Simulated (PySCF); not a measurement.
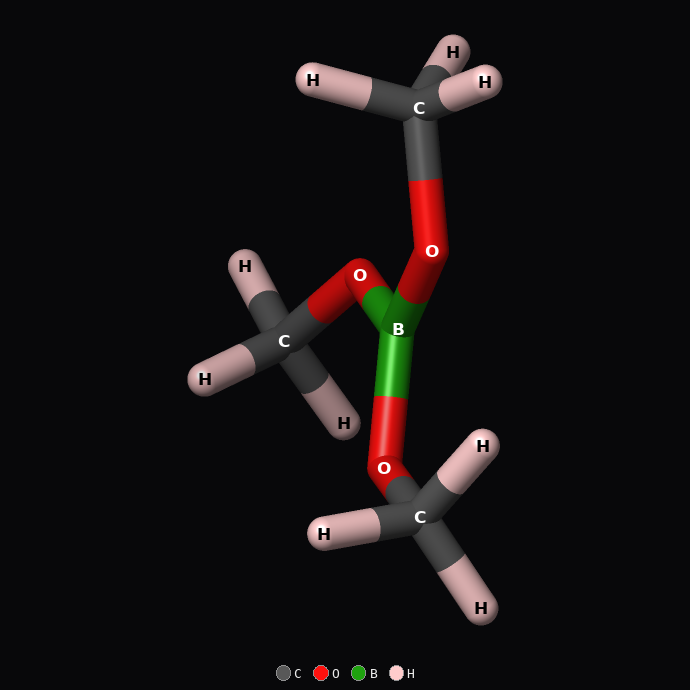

Geometry: a frame of a GFN2-xTB molecular-dynamics simulation, not a minimum. Properties computed with PBE0/pcSseg-1, gas phase (PySCF 2.14.0).

> Estimate the HOMO energy (Kohn–Sham orbital).

−7.82 eV.

> Give the LUMO energy (Kohn–Sham orbital) at this level.

1.64 eV.

> What is the dipole moment?

1.16 D.

Run time: the PBE0/pcSseg-1 NMR shielding run behind this (16 atoms in its input) took 49 s on one thread (processor not recorded).
